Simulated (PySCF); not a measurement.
Run report: B$_{6}$SiH$_{12}$, geometry relaxation

System: B$_{6}$SiH$_{12}$ (nido-B6H10 (SiH3 for H, site b on B)).
Method: PBE0-D3(BJ)/def2-SVP geometry optimisation from the GFN2-xTB point and Hessian, gas phase (PySCF 2.14.0).

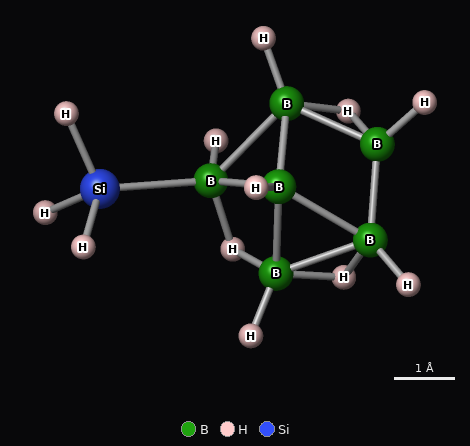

**Figure 1.** The structure as given in the input (ball-and-stick view, seen at a tilt).

## Input
```
{"job": {"xc": "PBE0", "basis": "def2-SVP", "kind": "refine"}, "charge": 0, "multiplicity": 1}
B     -0.840426    -1.967233    -0.094494
B     -1.257767    -0.414599     0.612930
B      0.947227    -0.244553    -1.220766
B     -0.104382     0.943537    -0.187116
B      0.469860    -0.706622     0.314446
B      0.327017    -1.834477    -1.210460
H     -1.139051    -2.917654     0.534016
H     -1.783381    -0.312879     1.661610
H      1.898866     0.221752    -1.720323
Si     0.520394     2.330568     1.060581
H     -0.283402     3.575244     0.989128
H      1.900430     2.783408     0.805249
H      0.490926     1.982658     2.491964
H      1.224386    -0.858205     1.205712
H      1.019347    -2.670389    -1.665663
H     -1.914210    -1.169758    -0.220621
H     -1.416733     0.718316     0.017551
H     -0.226002     1.387431    -1.295435
H      0.157077    -0.837283    -2.085771
```

The first line tells a small driver script what to run in PySCF; the rest is the geometry in Å.

Command:
```bash
OMP_NUM_THREADS=1 python <driver script> task.json out
```

## The program's output
```
step      E/eV     max force
  0    -12115.87581   2.0791
  1    -12116.16982   1.2118
  2    -12116.36781   0.7264
  3    -12116.51234   0.6000
  4    -12116.59987   0.2428
  5    -12116.62712   0.5600
  6    -12116.63714   0.3041
  7    -12116.64066   0.1488
  8    -12116.64426   0.1176
  9    -12116.64282   0.1434
 10    -12116.64616   0.0701
 11    -12116.64633   0.0541
 12    -12116.64680   0.0572
 13    -12116.64690   0.0383
 14    -12116.64708   0.0295
 15    -12116.64721   0.0237
 16    -12116.64729   0.0316
 17    -12116.64732   0.0221
 18    -12116.64742   0.0184
 19    -12116.64746   0.0157
 20    -12116.64747   0.0051
```

## Trajectory as extended XYZ (Å, eV, eV/Å), 6 of the 21 frames kept, from step=0 to step=20
```
19
Properties=species:S:1:pos:R:3:forces:R:3 step=0 energy=-12115.87581
B    -0.8404   -1.9672   -0.0945   -0.2170   0.8420   0.3140
B    -1.2578   -0.4146    0.6129    1.0220  -0.1470  -0.1050
B     0.9472   -0.2446   -1.2208   -0.4060   0.3810   0.0710
B    -0.1044    0.9435   -0.1871   -0.0930  -1.8920   0.8570
B     0.4699   -0.7066    0.3144   -0.5490  -0.6630  -0.6900
B     0.3270   -1.8345   -1.2105    0.2610   0.9260   0.3130
H    -1.1391   -2.9177    0.5340   -0.2460  -0.3860   0.4050
H    -1.7834   -0.3129    1.6616   -0.3380   0.1500   0.4530
H     1.8989    0.2218   -1.7203    0.4640   0.4080  -0.3590
Si    0.5204    2.3306    1.0606   -0.0290   0.7800   0.5200
H    -0.2834    3.5752    0.9891   -0.2860   0.2180  -0.1640
H     1.9004    2.7834    0.8052    0.4470  -0.0820  -0.2920
H     0.4909    1.9827    2.4920   -0.0630  -0.3680   0.3780
H     1.2244   -0.8582    1.2057    0.4130   0.0060   0.4550
H     1.0193   -2.6704   -1.6657    0.4510  -0.3570  -0.3060
H    -1.9142   -1.1698   -0.2206   -0.2990  -0.0090  -0.3320
H    -1.4167    0.7183    0.0176   -0.3970   0.5840  -0.4650
H    -0.2260    1.3874   -1.2954    0.1510  -0.2300  -0.7220
H     0.1571   -0.8373   -2.0858   -0.2850  -0.1630  -0.3280
19
Properties=species:S:1:pos:R:3:forces:R:3 step=4 energy=-12116.59987
B    -0.8423   -1.9698   -0.0830   -0.0870   0.0340   0.0220
B    -1.2144   -0.4541    0.6598    0.0340  -0.1080   0.0950
B     0.8435   -0.1056   -1.2395   -0.0590   0.0920   0.0630
B    -0.1078    0.8145    0.0179    0.1850  -0.0510   0.0710
B     0.4792   -0.8094    0.3186   -0.0680  -0.0400   0.0250
B     0.3276   -1.7672   -1.2192    0.0360   0.0700  -0.0240
H    -1.1825   -2.9409    0.5310   -0.1010  -0.0370  -0.0160
H    -1.8302   -0.3240    1.6772   -0.0140   0.1250   0.0650
H     1.8470    0.3144   -1.7424   -0.0180   0.0950   0.0050
Si    0.5094    2.4077    1.1015    0.0150   0.1310  -0.0620
H    -0.2900    3.6430    0.8062    0.0090  -0.0520  -0.0200
H     1.9407    2.7142    0.7801   -0.0450  -0.0480  -0.0370
H     0.4211    2.1735    2.5783   -0.0520  -0.1110  -0.0850
H     1.2836   -0.9907    1.1883    0.0690  -0.0880  -0.0090
H     1.0408   -2.5752   -1.7496    0.1150   0.1120   0.0250
H    -1.8869   -1.1413   -0.2731    0.0440   0.0110  -0.0120
H    -1.4165    0.7332   -0.0120   -0.0370   0.0090  -0.0560
H     0.0051    1.0652   -1.2499    0.0440  -0.2270  -0.0740
H     0.0629   -0.7784   -2.0976   -0.0700   0.0830   0.0240
19
Properties=species:S:1:pos:R:3:forces:R:3 step=8 energy=-12116.64426
B    -0.8608   -1.9728   -0.1072   -0.0100  -0.0140  -0.0510
B    -1.2093   -0.4822    0.6961    0.0180   0.0580  -0.0100
B     0.8435   -0.0881   -1.2034   -0.0160  -0.0080  -0.0100
B    -0.0917    0.7932    0.0608    0.0190  -0.0680   0.0940
B     0.4752   -0.8453    0.3424    0.0210   0.0720  -0.0500
B     0.3398   -1.7460   -1.2214   -0.0030  -0.0100   0.0570
H    -1.2582   -2.9573    0.4523   -0.0090  -0.0090  -0.0020
H    -1.8327   -0.3331    1.7098    0.0070   0.0070  -0.0030
H     1.8373    0.3738   -1.6919   -0.0160  -0.0030   0.0100
Si    0.5235    2.4280    1.0635   -0.0240   0.0630  -0.0070
H    -0.2887    3.6472    0.7257    0.0520  -0.0890   0.0220
H     1.9518    2.7163    0.7156   -0.0440  -0.0130   0.0230
H     0.4186    2.1948    2.5401    0.0050   0.0110  -0.0710
H     1.2961   -1.0770    1.1867    0.0070  -0.0170  -0.0070
H     1.1048   -2.5128   -1.7410   -0.0150   0.0210   0.0030
H    -1.8826   -1.1097   -0.2829    0.0420  -0.0040   0.0290
H    -1.3929    0.7282    0.0438   -0.0890   0.0080  -0.0050
H    -0.0358    1.0000   -1.2251    0.0430  -0.0520  -0.0310
H     0.0526   -0.7478   -2.0716    0.0110   0.0470   0.0100
19
Properties=species:S:1:pos:R:3:forces:R:3 step=12 energy=-12116.64680
B    -0.8630   -1.9730   -0.1093    0.0220  -0.0030  -0.0030
B    -1.2018   -0.4806    0.7020   -0.0150   0.0080   0.0010
B     0.8438   -0.0880   -1.2035    0.0120   0.0000   0.0040
B    -0.0873    0.7879    0.0695   -0.0170  -0.0060   0.0020
B     0.4798   -0.8467    0.3409    0.0090  -0.0140  -0.0070
B     0.3332   -1.7432   -1.2245   -0.0030  -0.0010   0.0140
H    -1.2606   -2.9595    0.4467   -0.0030  -0.0050   0.0020
H    -1.8203   -0.3311    1.7187    0.0040  -0.0010  -0.0030
H     1.8391    0.3715   -1.6898   -0.0030  -0.0040   0.0020
Si    0.5192    2.4298    1.0611   -0.0170   0.0360   0.0120
H    -0.2861    3.6434    0.6998    0.0310  -0.0470   0.0100
H     1.9520    2.7093    0.7339   -0.0140  -0.0010   0.0080
H     0.3923    2.2116    2.5364    0.0020   0.0080  -0.0370
H     1.3050   -1.0894    1.1784   -0.0040  -0.0010  -0.0070
H     1.0948   -2.5076   -1.7512   -0.0030   0.0050   0.0000
H    -1.8793   -1.1082   -0.2724   -0.0050   0.0130   0.0040
H    -1.3952    0.7261    0.0464    0.0090  -0.0030   0.0060
H    -0.0249    0.9931   -1.2205   -0.0080   0.0080  -0.0100
H     0.0494   -0.7363   -2.0702    0.0020   0.0090   0.0030
19
Properties=species:S:1:pos:R:3:forces:R:3 step=16 energy=-12116.64729
B    -0.8574   -1.9758   -0.1085    0.0050  -0.0020  -0.0010
B    -1.1929   -0.4878    0.7129   -0.0040   0.0060   0.0020
B     0.8360   -0.0825   -1.2080    0.0020   0.0000  -0.0050
B    -0.0865    0.7855    0.0754   -0.0210  -0.0040  -0.0080
B     0.4864   -0.8488    0.3355    0.0050  -0.0110  -0.0050
B     0.3284   -1.7386   -1.2328    0.0000   0.0010   0.0140
H    -1.2491   -2.9658    0.4460    0.0000  -0.0030   0.0010
H    -1.8022   -0.3438    1.7358    0.0020  -0.0030  -0.0020
H     1.8265    0.3805   -1.7001    0.0020   0.0000  -0.0010
Si    0.5182    2.4314    1.0598    0.0110   0.0230   0.0150
H    -0.2320    3.6556    0.6279    0.0180  -0.0240   0.0100
H     1.9742    2.6645    0.8034   -0.0290  -0.0020   0.0080
H     0.3066    2.2521    2.5303    0.0040   0.0070  -0.0290
H     1.3197   -1.0946    1.1637   -0.0010   0.0010   0.0000
H     1.0875   -2.4986   -1.7687    0.0000   0.0010  -0.0010
H    -1.8772   -1.1116   -0.2581   -0.0050   0.0040  -0.0010
H    -1.3948    0.7211    0.0651    0.0130   0.0000   0.0010
H    -0.0374    0.9946   -1.2156   -0.0040   0.0000   0.0000
H     0.0363   -0.7284   -2.0712    0.0000   0.0060  -0.0010
19
Properties=species:S:1:pos:R:3:forces:R:3 step=20 energy=-12116.64747
B    -0.8537   -1.9773   -0.1065    0.0010  -0.0020   0.0000
B    -1.1882   -0.4909    0.7177   -0.0020   0.0010   0.0000
B     0.8306   -0.0795   -1.2130    0.0020   0.0020   0.0020
B    -0.0881    0.7854    0.0755   -0.0020  -0.0030  -0.0020
B     0.4900   -0.8483    0.3318    0.0010   0.0010   0.0000
B     0.3268   -1.7368   -1.2356   -0.0010   0.0010   0.0000
H    -1.2410   -2.9687    0.4489    0.0000   0.0000   0.0000
H    -1.7928   -0.3494    1.7436    0.0010   0.0000  -0.0010
H     1.8180    0.3862   -1.7091   -0.0010   0.0000   0.0000
Si    0.5182    2.4311    1.0602    0.0000   0.0050   0.0010
H    -0.1967    3.6624    0.5951    0.0020  -0.0040   0.0020
H     1.9834    2.6384    0.8462   -0.0030  -0.0010   0.0010
H     0.2602    2.2707    2.5241    0.0010   0.0010  -0.0040
H     1.3278   -1.0922    1.1559    0.0000   0.0000   0.0000
H     1.0848   -2.4949   -1.7759    0.0000   0.0010   0.0000
H    -1.8762   -1.1148   -0.2509    0.0000   0.0010   0.0010
H    -1.3952    0.7193    0.0729    0.0010   0.0000   0.0000
H    -0.0466    0.9947   -1.2156   -0.0010   0.0000   0.0000
H     0.0289   -0.7261   -2.0727    0.0000  -0.0020   0.0000
```

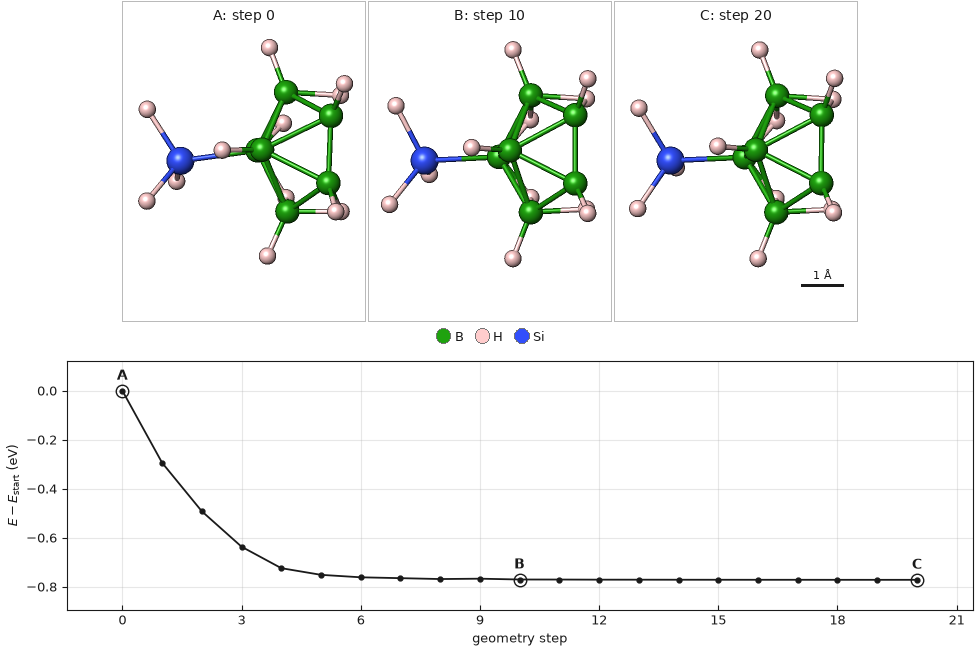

**Figure 2.** Frames of the relaxation (ball-and-stick view, seen at a tilt) above the curves, on which the letters mark them (steps are counted from 0).

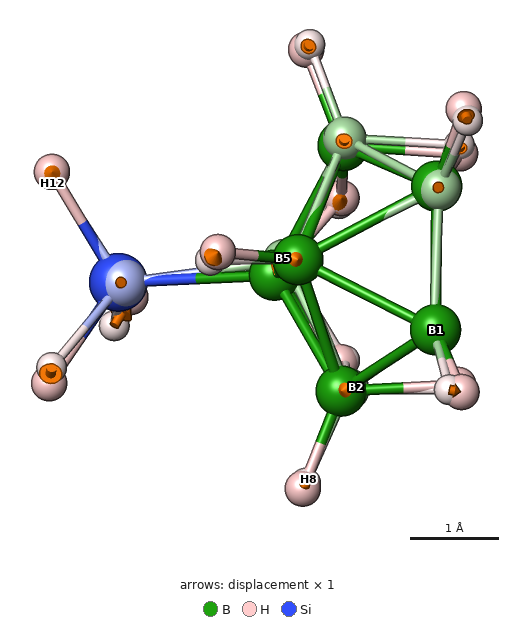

**Figure 3.** Start (faint) and end (solid) with the displacements as orange arrows, at true length (ball-and-stick view, seen at a tilt). The two geometries are laid on each other by the best rigid fit. After 20 geometry steps the energy has fallen by 0.772 eV. Largest force component: 1.9 eV/Å at the start, 0.005 eV/Å at the end. The atom that moves furthest after the best rigid fit is H18 (0.44 Å). By element the largest moves are H 0.44 Å, B 0.31 Å, Si 0.10 Å. Among the contacts that change: B3–H18 2.011 → 1.387 Å, B2–B4 1.953 → 1.803 Å, B4–H18 1.200 → 1.309 Å, B2–H17 1.290 → 1.387 Å. New bonds form: B3–H18 (2.01 → 1.39 Å). Among the angles that change: B3–B4–H18 77.5° → 49.9°, B5–B4–H18 128.5° → 106.4°, B5–B4–Si10 111.4° → 126.3°. (Atoms are counted from 1 in the order of the input.)

## Results in brief

```tsv
quantity	value
outcome	converged
total energy	−445.278585 hartree
hardware	1 CPU thread, shared host
wall time	4.5 min
peak memory	0.65 GiB
```

Hardware: one thread of Intel Xeon Platinum 8581C. The machine was shared with other jobs.
